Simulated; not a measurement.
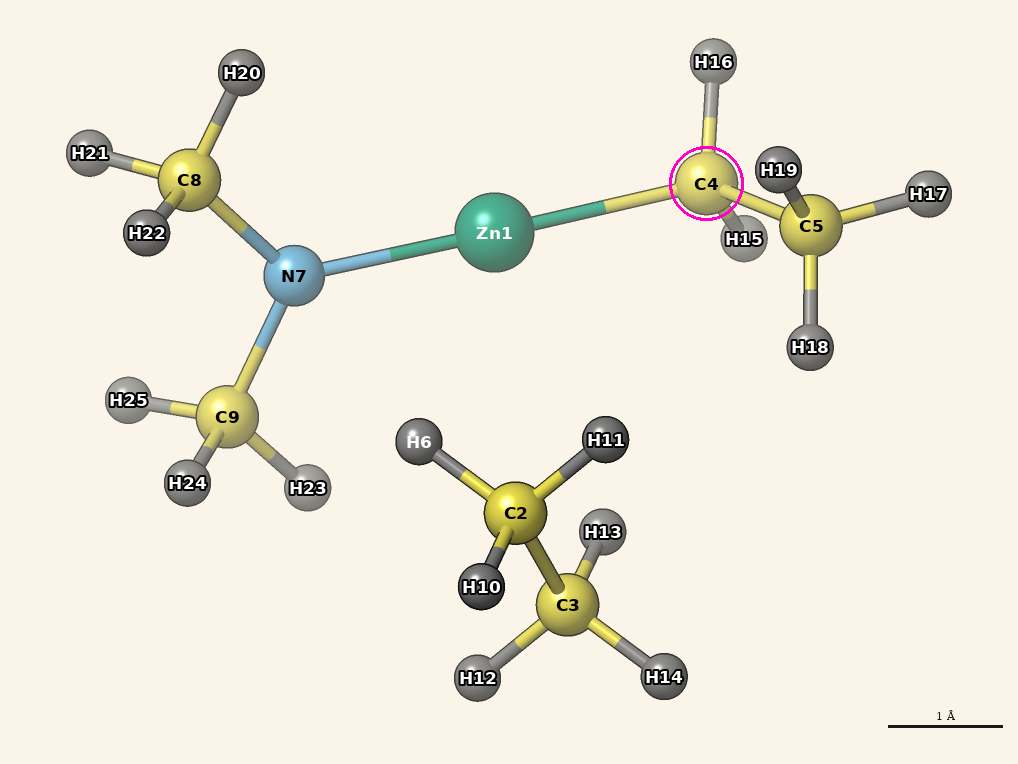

Orthographic view. Atoms fade into the background with distance from the viewer. The computed structure is the end point of a PBE0-D4/def2-TZVP optimisation. No frequency run is at hand to confirm it as a minimum.

**Which atoms are bonded to the circled atom?**

The circled atom is C4; it is bonded to Zn1, C5, H15, H16.

**Which atom is nearest the viewer?**

H10, 2.6 Å in front of the mean position.

**Of C2 and C3, which is nearer the viewer?**

C2; the bond to C3 points away from the viewer, so it looks shorter than its 1.52 Å.

**What is the shortest path along bonds from the circled atom to H24?**

C4–Zn1–N7–C9–H24, 4 bonds; through space the two are 5.38 Å apart.

Timing: the PBE0-D4/def2-TZVP run behind this (25 atoms in its input) took 37 s of wall time on one NVIDIA H100 GPU, with 11 threads of AMD EPYC 7R13. The host was shared, and the program was a development build.
